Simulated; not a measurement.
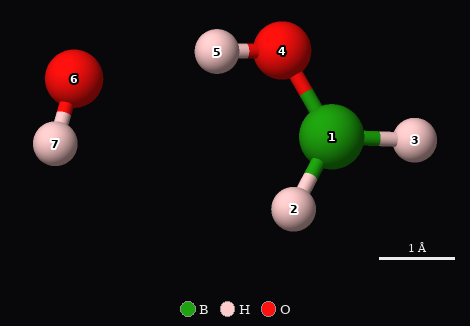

The starting structure (ball-and-stick view, seen at a tilt; atoms are numbered from 1 in the order of the input).

## Nudged elastic band of BH4O2 (part 1 of 2)

- system: BH4O2, multiplicity 2
- method: UHF/def2-SVPD

The run did not end well. It belongs to a series of runs on one base structure; here: band between the two ends.

Input file
```yaml
crystal:
  periodic: [false, false, false]
  atoms:
    - { symbol: B, position_ang: [0.307242, -0.070262, -0.384479] }
    - { symbol: H, position_ang: [1.086365, -0.132803, 0.534529] }
    - { symbol: H, position_ang: [0.691261, 0.06488, -1.512611] }
    - { symbol: O, position_ang: [-1.01032, -0.149739, -0.1673] }
    - { symbol: H, position_ang: [-1.264302, -0.255743, 0.738051] }
    - { symbol: O, position_ang: [-1.501314, -0.507363, 2.847962] }
    - { symbol: H, position_ang: [-0.744732, -0.59677, 3.424447] }
magnetization:
  spin_polarized: true
  initial_magnetization: 1
basis:
  gaussian: { orbitals: def2-SVPD }
hamiltonian:
  xc: hf
neb:
  order_check: false
  images: 5
  f_tol: 0.05
  max_iterations: 60
  optimiser: lbfgs
  climbing: immediate
  final_atoms:
    - { symbol: B, position_ang: [0.17741772, 0.00471285, -1.06864103] }
    - { symbol: H, position_ang: [0.43166691, -0.4347479, 2.86109937] }
    - { symbol: H, position_ang: [0.14606997, 0.1408479, -2.26268278] }
    - { symbol: O, position_ang: [-0.91673633, -0.134717, -0.33857167] }
    - { symbol: H, position_ang: [-0.78895889, -0.23752715, 0.59858273] }
    - { symbol: O, position_ang: [-0.43667008, -0.4342345, 2.49108612] }
    - { symbol: H, position_ang: [-1.04858931, -0.5521342, 3.19972625] }
  initial_path:
    images:
      - { positions_ang: [[0.307242, -0.070262, -0.384479], [1.086365, -0.132803, 0.534529], [0.691261, 0.06488, -1.512611], [-1.01032, -0.149739, -0.1673], [-1.264302, -0.255743, 0.738051], [-1.501314, -0.507363, 2.847962], [-0.744732, -0.59677, 3.424447]] }
      - { positions_ang: [[0.20683435, -0.0645536, -0.26011667], [0.74693912, -0.11912751, 0.83193624], [0.79051233, -0.03758438, -1.22663177], [-1.08006932, -0.0301252, -0.330654], [-1.46921828, -0.34527405, 0.34542193], [-0.95935858, -0.38055131, 2.81032837], [-0.67143963, -0.67058397, 3.31031491]] }
      - { positions_ang: [[0.10642671, -0.0588452, -0.13575434], [0.40751324, -0.10545201, 1.12934348], [0.88976367, -0.14004876, -0.94065254], [-1.14981865, 0.08948861, -0.494008], [-1.67413456, -0.43480509, -0.04720715], [-0.41740315, -0.25373961, 2.77269474], [-0.59814726, -0.74439793, 3.19618281]] }
      - { positions_ang: [[0.00601906, -0.0531368, -0.01139201], [0.06808736, -0.09177652, 1.42675072], [0.989015, -0.24251314, -0.65467332], [-1.21956797, 0.20910241, -0.65736201], [-1.87905084, -0.52433614, -0.43983622], [0.12455227, -0.12692792, 2.73506111], [-0.52485488, -0.8182119, 3.08205072]] }
      - { positions_ang: [[0.06315195, -0.03385359, -0.36380835], [0.18928054, -0.20610031, 1.90486693], [0.70803332, -0.11472613, -1.19067647], [-1.11862409, 0.09449594, -0.55109856], [-1.51568686, -0.42873314, -0.09369657], [-0.06252185, -0.22936345, 2.65373612], [-0.69943303, -0.72951933, 3.1212759]] }
      - { positions_ang: [[0.12028484, -0.01457037, -0.71622469], [0.31047373, -0.32042411, 2.38298315], [0.42705165, 0.01306089, -1.72667962], [-1.01768021, -0.02011053, -0.44483511], [-1.15232287, -0.33313014, 0.25244308], [-0.24959596, -0.33179897, 2.57241112], [-0.87401117, -0.64082677, 3.16050107]] }
      - { positions_ang: [[0.17741772, 0.00471285, -1.06864103], [0.43166691, -0.4347479, 2.86109937], [0.14606997, 0.1408479, -2.26268278], [-0.91673633, -0.134717, -0.33857167], [-0.78895889, -0.23752715, 0.59858273], [-0.43667008, -0.4342345, 2.49108612], [-1.04858931, -0.5521342, 3.19972625]] }
```

Command:
```bash
dft run input.yaml --threads 2 --pin off --max-ram 3072MiB --backend cpu --events-out ev --progress --plain --runs-dir out
```

The program's output
```
Engine: dft, aarch64-unknown-linux-gnu
Functional definition: HF
  exchange = exact_x
  correlation = 0
874 factors; their error is unknown
mean field evaluation 1: about -4791.7071 eV, gradient 3.9e1 eV
mean field evaluation 2: about -4790.5088 eV, gradient 5.6e1 eV
mean field evaluation 4: about -4805.1387 eV, gradient 4.7e0 eV
mean field evaluation 8: about -4805.2907 eV, gradient 1.7e-1 eV
mean field evaluation 16: about -4805.4230 eV, gradient 1.5e-5 eV
mean field evaluation 32: about -4805.3775 eV, gradient 1.0e-1 eV
mean field evaluation 64: about -4805.3324 eV, gradient 1.2e-1 eV
mean field evaluation 96: about -4798.0875 eV, gradient 1.5e1 eV
mean field evaluation 128: about -4797.3069 eV, gradient 5.7e0 eV
mean field evaluation 160: about -4805.2889 eV, gradient 4.3e-1 eV
mean field -4805.42299711 eV, -176.5960379112 hartree, gradient 2.6e-6 eV, S^2 0.756395; 4 other end points of the search recorded, 0 dependent functions left out
the calculation of the forces begins
reference -4805.42299711 eV, -176.5960379112 hartree; 13, 12 occupied and 85, 86 virtual orbitals, 874 factors
874 factors; their error is unknown
mean field -4805.59816506 eV, -176.6024752147 hartree, gradient 1.7e-5 eV, S^2 0.753685; 0 other end points of the search recorded, 0 dependent functions left out
[... from here on the field's lines of each further geometry are left out, up to the last ...]
NEB iter   1: max|band force component| = 8.128e1 eV/Å  barrier→ = 13.1830 eV  barrier← = 13.3581 eV  CI = image 5  Δτ_max = 0.2000 Å  (993 SCF iters)
NEB iter   2: max|band force component| = 1.819e1 eV/Å  barrier→ = 3.6838 eV  barrier← = 3.8590 eV  CI = image 5  Δτ_max = 0.0467 Å  (244 SCF iters)
NEB iter   3: max|band force component| = 7.467e0 eV/Å  barrier→ = 1.8517 eV  barrier← = 2.0269 eV  CI = image 3  Δτ_max = 0.1428 Å  (268 SCF iters)
NEB iter   4: max|band force component| = 1.099e1 eV/Å  barrier→ = 1.6958 eV  barrier← = 1.8710 eV  CI = image 3  Δτ_max = 0.1716 Å  (283 SCF iters)
NEB iter   5: max|band force component| = 6.375e0 eV/Å  barrier→ = 1.6601 eV  barrier← = 1.8352 eV  CI = image 3  Δτ_max = 0.0618 Å  (278 SCF iters)
NEB iter   6: max|band force component| = 3.613e0 eV/Å  barrier→ = 1.6462 eV  barrier← = 1.8213 eV  CI = image 3  Δτ_max = 0.0530 Å  (308 SCF iters)
NEB iter   7: max|band force component| = 1.908e0 eV/Å  barrier→ = 1.6272 eV  barrier← = 1.8024 eV  CI = image 3  Δτ_max = 0.0567 Å  (271 SCF iters)
NEB iter   8: max|band force component| = 3.252e0 eV/Å  barrier→ = 1.5978 eV  barrier← = 1.7730 eV  CI = image 3  Δτ_max = 0.0530 Å  (302 SCF iters)
NEB iter   9: max|band force component| = 2.721e0 eV/Å  barrier→ = 1.5998 eV  barrier← = 1.7750 eV  CI = image 3  Δτ_max = 0.0164 Å  (312 SCF iters)
NEB iter  10: max|band force component| = 1.381e0 eV/Å  barrier→ = 1.6035 eV  barrier← = 1.7787 eV  CI = image 3  Δτ_max = 0.0386 Å  (277 SCF iters)
NEB iter  11: max|band force component| = 1.283e0 eV/Å  barrier→ = 1.6339 eV  barrier← = 1.8091 eV  CI = image 3  Δτ_max = 0.0939 Å  (243 SCF iters)
NEB iter  12: max|band force component| = 2.687e0 eV/Å  barrier→ = 1.7796 eV  barrier← = 1.9548 eV  CI = image 3  Δτ_max = 0.0559 Å  (295 SCF iters)
NEB iter  13: max|band force component| = 2.502e0 eV/Å  barrier→ = 1.7093 eV  barrier← = 1.8845 eV  CI = image 3  Δτ_max = 0.0173 Å  (301 SCF iters)
NEB iter  14: max|band force component| = 2.858e0 eV/Å  barrier→ = 1.6199 eV  barrier← = 1.7950 eV  CI = image 3  Δτ_max = 0.0444 Å  (259 SCF iters)
NEB iter  15: max|band force component| = 3.049e0 eV/Å  barrier→ = 1.3508 eV  barrier← = 1.5260 eV  CI = image 3  Δτ_max = 0.0528 Å  (291 SCF iters)
NEB iter  16: max|band force component| = 2.437e0 eV/Å  barrier→ = 1.0725 eV  barrier← = 1.2477 eV  CI = image 3  Δτ_max = 0.2000 Å  (260 SCF iters)
NEB iter  17: max|band force component| = 5.840e0 eV/Å  barrier→ = 1.1397 eV  barrier← = 1.3149 eV  CI = image 3  Δτ_max = 0.0847 Å  (289 SCF iters)
NEB iter  18: max|band force component| = 3.568e0 eV/Å  barrier→ = 0.7906 eV  barrier← = 0.9657 eV  CI = image 3  Δτ_max = 0.0337 Å  (261 SCF iters)
NEB iter  19: max|band force component| = 1.302e0 eV/Å  barrier→ = 0.7409 eV  barrier← = 0.9161 eV  CI = image 3  Δτ_max = 0.0201 Å  (250 SCF iters)
NEB iter  20: max|band force component| = 1.784e0 eV/Å  barrier→ = 0.7449 eV  barrier← = 0.9201 eV  CI = image 3  Δτ_max = 0.0275 Å  (225 SCF iters)
NEB iter  21: max|band force component| = 2.371e0 eV/Å  barrier→ = 0.8180 eV  barrier← = 0.9932 eV  CI = image 3  Δτ_max = 0.0360 Å  (260 SCF iters)
NEB iter  22: max|band force component| = 2.657e0 eV/Å  barrier→ = 0.9396 eV  barrier← = 1.1147 eV  CI = image 3  Δτ_max = 0.0395 Å  (228 SCF iters)
NEB iter  23: max|band force component| = 2.737e0 eV/Å  barrier→ = 1.0864 eV  barrier← = 1.2616 eV  CI = image 3  Δτ_max = 0.0399 Å  (259 SCF iters)
NEB iter  24: max|band force component| = 2.539e0 eV/Å  barrier→ = 1.2290 eV  barrier← = 1.4042 eV  CI = image 3  Δτ_max = 0.2000 Å  (259 SCF iters)
NEB iter  25: max|band force component| = 2.877e0 eV/Å  barrier→ = 1.5545 eV  barrier← = 1.7296 eV  CI = image 3  Δτ_max = 0.0440 Å  (315 SCF iters)
NEB iter  26: max|band force component| = 1.740e0 eV/Å  barrier→ = 1.3772 eV  barrier← = 1.5524 eV  CI = image 3  Δτ_max = 0.0210 Å  (272 SCF iters)
NEB iter  27: max|band force component| = 1.639e0 eV/Å  barrier→ = 1.2891 eV  barrier← = 1.4643 eV  CI = image 3  Δτ_max = 0.2000 Å  (275 SCF iters)
NEB iter  28: max|band force component| = 2.417e0 eV/Å  barrier→ = 0.9719 eV  barrier← = 1.1471 eV  CI = image 3  Δτ_max = 0.0380 Å  (287 SCF iters)
NEB iter  29: max|band force component| = 2.479e0 eV/Å  barrier→ = 1.0535 eV  barrier← = 1.2287 eV  CI = image 3  Δτ_max = 0.0397 Å  (271 SCF iters)
NEB iter  30: max|band force component| = 2.401e0 eV/Å  barrier→ = 1.1795 eV  barrier← = 1.3546 eV  CI = image 3  Δτ_max = 0.0370 Å  (294 SCF iters)
NEB iter  31: max|band force component| = 2.216e0 eV/Å  barrier→ = 1.3040 eV  barrier← = 1.4792 eV  CI = image 3  Δτ_max = 0.2000 Å  (304 SCF iters)
NEB iter  32: max|band force component| = 2.544e0 eV/Å  barrier→ = 1.3654 eV  barrier← = 1.5406 eV  CI = image 3  Δτ_max = 0.0491 Å  (294 SCF iters)
NEB iter  33: max|band force component| = 2.395e0 eV/Å  barrier→ = 1.0538 eV  barrier← = 1.2289 eV  CI = image 3  Δτ_max = 0.1272 Å  (257 SCF iters)
NEB iter  34: max|band force component| = 3.072e0 eV/Å  barrier→ = 0.7763 eV  barrier← = 0.9514 eV  CI = image 3  Δτ_max = 0.0655 Å  (265 SCF iters)
NEB iter  35: max|band force component| = 2.730e0 eV/Å  barrier→ = 0.8485 eV  barrier← = 1.0237 eV  CI = image 3  Δτ_max = 0.0186 Å  (266 SCF iters)
NEB iter  36: max|band force component| = 2.582e0 eV/Å  barrier→ = 0.8874 eV  barrier← = 1.0626 eV  CI = image 3  Δτ_max = 0.0777 Å  (253 SCF iters)
NEB iter  37: max|band force component| = 2.032e0 eV/Å  barrier→ = 1.1442 eV  barrier← = 1.3194 eV  CI = image 3  Δτ_max = 0.0976 Å  (261 SCF iters)
NEB iter  38: max|band force component| = 1.668e0 eV/Å  barrier→ = 1.2794 eV  barrier← = 1.4546 eV  CI = image 3  Δτ_max = 0.0226 Å  (246 SCF iters)
NEB iter  39: max|band force component| = 1.084e0 eV/Å  barrier→ = 1.2421 eV  barrier← = 1.4172 eV  CI = image 3  Δτ_max = 0.0397 Å  (235 SCF iters)
NEB iter  40: max|band force component| = 9.554e-1 eV/Å  barrier→ = 1.2179 eV  barrier← = 1.3931 eV  CI = image 3  Δτ_max = 0.0147 Å  (239 SCF iters)
NEB iter  41: max|band force component| = 5.991e-1 eV/Å  barrier→ = 1.2005 eV  barrier← = 1.3757 eV  CI = image 3  Δτ_max = 0.0251 Å  (267 SCF iters)
NEB iter  42: max|band force component| = 2.222e-1 eV/Å  barrier→ = 1.1925 eV  barrier← = 1.3677 eV  CI = image 3  Δτ_max = 0.0136 Å  (299 SCF iters)
NEB iter  43: max|band force component| = 2.130e-1 eV/Å  barrier→ = 1.1912 eV  barrier← = 1.3664 eV  CI = image 3  Δτ_max = 0.0070 Å  (295 SCF iters)
NEB iter  44: max|band force component| = 2.776e-1 eV/Å  barrier→ = 1.1886 eV  barrier← = 1.3638 eV  CI = image 3  Δτ_max = 0.0051 Å  (297 SCF iters)
NEB iter  45: max|band force component| = 2.477e-1 eV/Å  barrier→ = 1.1870 eV  barrier← = 1.3622 eV  CI = image 3  Δτ_max = 0.0027 Å  (265 SCF iters)
NEB iter  46: max|band force component| = 1.984e-1 eV/Å  barrier→ = 1.1859 eV  barrier← = 1.3611 eV  CI = image 3  Δτ_max = 0.0525 Å  (267 SCF iters)
NEB iter  47: max|band force component| = 3.105e-1 eV/Å  barrier→ = 1.1939 eV  barrier← = 1.3691 eV  CI = image 3  Δτ_max = 0.0055 Å  (300 SCF iters)
NEB iter  48: max|band force component| = 2.893e-1 eV/Å  barrier→ = 1.1886 eV  barrier← = 1.3638 eV  CI = image 3  Δτ_max = 0.0119 Å  (293 SCF iters)
NEB iter  49: max|band force component| = 3.309e-1 eV/Å  barrier→ = 1.1804 eV  barrier← = 1.3555 eV  CI = image 3  Δτ_max = 0.0059 Å  (268 SCF iters)
NEB iter  50: max|band force component| = 2.442e-1 eV/Å  barrier→ = 1.1784 eV  barrier← = 1.3536 eV  CI = image 3  Δτ_max = 0.0051 Å  (288 SCF iters)
NEB iter  51: max|band force component| = 1.914e-1 eV/Å  barrier→ = 1.1774 eV  barrier← = 1.3526 eV  CI = image 3  Δτ_max = 0.0211 Å  (270 SCF iters)
NEB iter  52: max|band force component| = 1.488e-1 eV/Å  barrier→ = 1.1767 eV  barrier← = 1.3518 eV  CI = image 3  Δτ_max = 0.0062 Å  (298 SCF iters)
NEB iter  53: max|band force component| = 2.658e-1 eV/Å  barrier→ = 1.1762 eV  barrier← = 1.3514 eV  CI = image 3  Δτ_max = 0.0048 Å  (264 SCF iters)
NEB iter  54: max|band force component| = 2.553e-1 eV/Å  barrier→ = 1.1756 eV  barrier← = 1.3508 eV  CI = image 3  Δτ_max = 0.0020 Å  (289 SCF iters)
NEB iter  55: max|band force component| = 1.181e-1 eV/Å  barrier→ = 1.1754 eV  barrier← = 1.3506 eV  CI = image 3  Δτ_max = 0.0033 Å  (298 SCF iters)
NEB iter  56: max|band force component| = 1.025e-1 eV/Å  barrier→ = 1.1750 eV  barrier← = 1.3502 eV  CI = image 3  Δτ_max = 0.0087 Å  (297 SCF iters)
NEB iter  57: max|band force component| = 2.414e-1 eV/Å  barrier→ = 1.1745 eV  barrier← = 1.3496 eV  CI = image 3  Δτ_max = 0.0045 Å  (268 SCF iters)
NEB iter  58: max|band force component| = 2.440e-1 eV/Å  barrier→ = 1.1742 eV  barrier← = 1.3494 eV  CI = image 3  Δτ_max = 0.0050 Å  (296 SCF iters)
NEB iter  59: max|band force component| = 2.484e-1 eV/Å  barrier→ = 1.1741 eV  barrier← = 1.3492 eV  CI = image 3  Δτ_max = 0.0047 Å  (296 SCF iters)
the calculation of the forces begins
reference -4805.36133843 eV, -176.5937719965 hartree; 13, 12 occupied and 85, 86 virtual orbitals, 874 factors
these checks for a lower state are left out or cut short: starts, cluster_reference, orbital_swaps, neighbouring_geometries, increment
874 factors; their error is unknown
mean field -4805.55372404 eV, -176.6008420371 hartree, gradient 1.7e-5 eV, S^2 0.753571; 0 other end points of the search recorded, 0 dependent functions left out
the calculation of the forces begins
reference -4805.55372404 eV, -176.6008420371 hartree; 13, 12 occupied and 85, 86 virtual orbitals, 874 factors
NEB iter  60: max|band force component| = 2.521e-1 eV/Å  barrier→ = 1.1739 eV  barrier← = 1.3491 eV  CI = image 3  Δτ_max = 0.0052 Å  (296 SCF iters)
```

The run behind this (7 atoms in its input) lasted 3.6 min of wall time on 2 threads of Arm Neoverse V2, with a peak memory of 0.2 GiB. The host was shared, and the program was a development build.
